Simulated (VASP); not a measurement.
# GaN (F-43m) under biaxial strain in the (110) plane, part 2 of 2

How do the elastic response and the band edges of GaN follow biaxial strain in the (110) plane?

VASP 6.6.1, plane waves and PAW; the level of theory is named at each step.

So far. Step 5 (Band edges, r2SCAN with spin-orbit coupling): The run ends at a pressure of 9.70 GPa, with forces up to 0.017 eV/Å.

### Step 6. All members

Runs beyond LDA use the data sets made with LDA; this shifts their levels slightly, and their total energies have another zero (at TB-mBJ, which has no energy functional, they mean nothing).

The other members went through these steps as far as the tables show, with the same cutoff and, step by step, the same mesh; 43 runs are not shown. The session took 19 core hours (wall time by ranks) on a shared machine.

```
in-plane strain (%)  strain along the normal (%)  in-plane stress, tension positive (GPa)  energy above the unstrained row (meV/atom)  gap on the mesh, LDA (eV)
             -2.000                        1.260                                   -8.906                                      12.550                      2.003
             -1.500                        0.922                                   -6.650                                       7.106                      1.996
             -1.000                        0.604                                   -4.396                                       3.210                      1.982
             -0.500                        0.294                                   -2.184                                       0.848                      1.963
                  0                        0.000                                   -0.010                                       0.000                      1.940
              0.500                       -0.281                                    2.120                                       0.649                      1.859
              1.000                       -0.548                                    4.210                                       2.765                      1.776
              1.500                       -0.804                                    6.245                                       6.322                      1.690
              2.000                       -1.052                                    8.236                                      11.290                      1.603
```

Slopes at zero strain, from cubics through all rows: strain ratio -0.574, stress over strain 431 GPa.

Band edges at TB-mBJ with spin-orbit coupling, counted from the valence-band top at Γ, spin-orbit pairs averaged, with one row partly withheld:

```
in-plane strain (%)  gap (eV)  conduction band at Γ (eV)  Δ or X valley along z (eV)  Δ or X valley along x (eV)  L valley along [111] (eV)  L valley along [-111] (eV)  second valence level below the top (eV)  third valence level below the top (eV)
             -2.000     3.096                      3.096                       4.435                       4.584                      6.447                       6.132                                    0.041                                   0.208
             -1.500     3.090                      3.090                       4.497                       4.598                      6.387                       6.158                                    0.028                                   0.153
             -1.000     3.078                      3.078                       4.549                       4.609                      6.326                       6.178                                    0.017                                   0.101
             -0.500         ?                          ?                       4.592                       4.619                      6.263                       6.192                                    0.009                                   0.051
                  0     3.039                      3.039                       4.626                       4.626                      6.199                       6.199                                    0.000                                   0.005
              0.500     2.967                      2.967                       4.606                       4.586                      6.088                       6.154                                    0.042                                   0.049
              1.000     2.890                      2.890                       4.579                       4.544                      5.977                       6.104                                    0.084                                   0.095
              1.500     2.811                      2.811                       4.546                       4.502                      5.866                       6.050                                    0.126                                   0.140
              2.000     2.730                      2.730                       4.509                       4.461                      5.757                       5.992                                    0.167                                   0.184
```

Conduction masses, in electron masses:

```
in-plane strain (%)  conduction mass at Γ, along the axis  conduction mass at Γ, across it
             -2.000                                 0.232                            0.261
             -1.500                                 0.232                            0.254
             -1.000                                 0.233                            0.246
             -0.500                                 0.236                            0.242
                  0                                 0.235                            0.235
              0.500                                 0.235                            0.228
              1.000                                 0.237                            0.224
              1.500                                 0.236                            0.218
              2.000                                 0.235                            0.212
```

Band edges at r2SCAN with spin-orbit coupling, counted from the valence-band top at Γ, spin-orbit pairs averaged:

```
in-plane strain (%)  gap (eV)  conduction band at Γ (eV)  Δ or X valley along z (eV)  Δ or X valley along x (eV)  L valley along [111] (eV)  L valley along [-111] (eV)  second valence level below the top (eV)  third valence level below the top (eV)
             -2.000     2.393                      2.393                       3.555                       3.729                      5.650                       5.287                                    0.051                                   0.233
             -1.500     2.386                      2.386                       3.628                       3.746                      5.583                       5.322                                    0.035                                   0.171
             -1.000     2.384                      2.384                       3.708                       3.778                      5.530                       5.362                                    0.022                                   0.113
             -0.500     2.349                      2.349                       3.735                       3.766                      5.443                       5.362                                    0.011                                   0.057
                  0     2.322                      2.323                       3.774                       3.774                      5.372                       5.372                                    0.000                                   0.009
              0.500     2.242                      2.242                       3.754                       3.730                      5.251                       5.326                                    0.045                                   0.056
              1.000     2.157                      2.158                       3.728                       3.687                      5.130                       5.275                                    0.091                                   0.106
              1.500     2.070                      2.070                       3.694                       3.643                      5.010                       5.218                                    0.137                                   0.156
              2.000     1.974                      1.975                       3.647                       3.591                      4.885                       5.150                                    0.183                                   0.205
```

Conduction masses, in electron masses:

```
in-plane strain (%)  conduction mass at Γ, along the axis  conduction mass at Γ, across it
             -2.000                                 0.182                            0.205
             -1.500                                 0.182                            0.199
             -1.000                                 0.183                            0.194
             -0.500                                 0.182                            0.187
                  0                                 0.181                            0.181
              0.500                                 0.180                            0.175
              1.000                                 0.179                            0.170
              1.500                                 0.176                            0.164
              2.000                                 0.175                            0.159
```

### Step 7. A fit to the known rows

The quantity to fit is the conduction level at Γ above the mean of the three top valence levels at TB-mBJ with spin-orbit coupling: 3.179, 3.150, 3.117, 3.041, 2.997, 2.950, 2.900, 2.847 eV in the rows shown.

A least-squares parabola through the 8 rows shown, with e the strain in %: E = − 0.006875 e² − 0.08326 e + 3.041 (eV), r.m.s. residual 3.9e-4 eV.

At e = -0.5 this predicts 3.0806 eV.

### Step 8. Checking the prediction

The calculation gives 3.0812 eV, so the prediction is 0.0006 eV too low, within twice the residual of the fit.

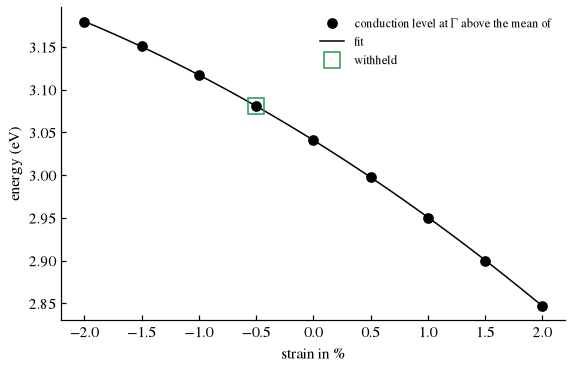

The rows, the fit and the withheld row.

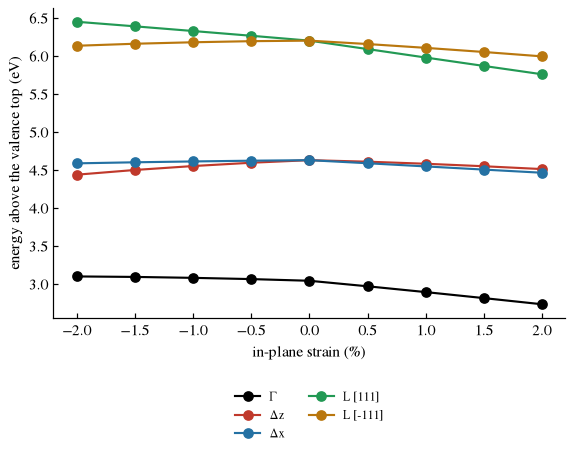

Conduction valleys at TB-mBJ with spin-orbit coupling.

### Step 9. Summary of results

* ratio of normal to in-plane strain: -0.574
* biaxial modulus: 431 GPa
* gap of the unstrained cell, TB-mBJ with spin-orbit coupling: 3.04 eV
* gap of the unstrained cell, r2SCAN with spin-orbit coupling: 2.32 eV
* slope at zero strain of the conduction level at Γ above the mean of the three top valence levels, TB-mBJ with spin-orbit coupling: -83 meV per %
* error of the predicted row: -0.6 meV

What this shows: As a check, the curvature of the energy gives 431 GPa for the same modulus (energy per volume = M × strain²), 0 % from the slope of the stress. The energy also has a linear term worth 0.14 GPa that the stress column lacks, a mark of the finite basis. At TB-mBJ with spin-orbit coupling the lowest conduction valley is Γ throughout, and the gap runs between 2.73 and 3.10 eV. At r2SCAN with spin-orbit coupling the lowest conduction valley is Γ throughout, and the gap runs between 1.97 and 2.39 eV. Hole masses are left out throughout, since the top bands are degenerate or cross in many series; of conduction masses, those of the Γ, L and (for Si and Ge under (001) strain) Δ valleys are kept where they change by under an eighth between rows. TB-mBJ is a potential fitted for gaps; it has no energy functional, so its total energies and forces mean nothing, and its bands tend to come out too narrow. r2SCAN opens gaps somewhat over GGA but leaves them below measured values as a rule. Δ or X levels are the lowest on their line, refined by a parabola unless they lie at X; the gap is read from all points sampled and can differ from the lowest valley by some meV, or by tens of meV where strain moves the valence top off Γ. Temperature, zero-point motion and excitons are left out.

Measured cost of this study's runs, whether or not they are used above (VASP, GaN, 2 atoms, cutoff 600 eV), on shared hosts:

| run | level | k-mesh | hardware | runs | wall time |
| --- | --- | --- | --- | --- | --- |
| cell relaxation | LDA | 11×11×11 | 12 MPI ranks of Intel Xeon Platinum 8259CL at 2.50GHz (Skylake/Cascade Lake) | 2 | 6 to 14 s each |
| relaxation of atoms | LDA | 11×11×11 | 3 MPI ranks of Intel Xeon Platinum 8259CL at 2.50GHz (Skylake/Cascade Lake) | 27 | 11 to 69 s each |
| SCF and bands | TB-mBJ, spin-orbit | 9×9×9 | 3 MPI ranks of Intel Xeon Platinum 8259CL at 2.50GHz (Skylake/Cascade Lake) | 9 | 6 to 34 min each |
| SCF and bands | r2SCAN, spin-orbit | 9×9×9 | 3 MPI ranks of Intel Xeon Platinum 8259CL at 2.50GHz (Skylake/Cascade Lake) | 9 | 7.4 to 27 min each |

[Lines on the potential files, build, host, timing and source positions are cut from VASP's logs without a mark.]

[Logs are printed without paths, hosts, clocks, repeated set-up lines and the standing remarks that a program may print on its own settings, such as how far it seeks lower states.]

[Hosts, paths, dates, database ids (printed as entryN), source tags and the programs' standing remarks are cut or masked in the printed files.]

[In band tables of VASP the shares of atoms and orbitals are scaled to a sum of 1 inside the atoms' spheres.]
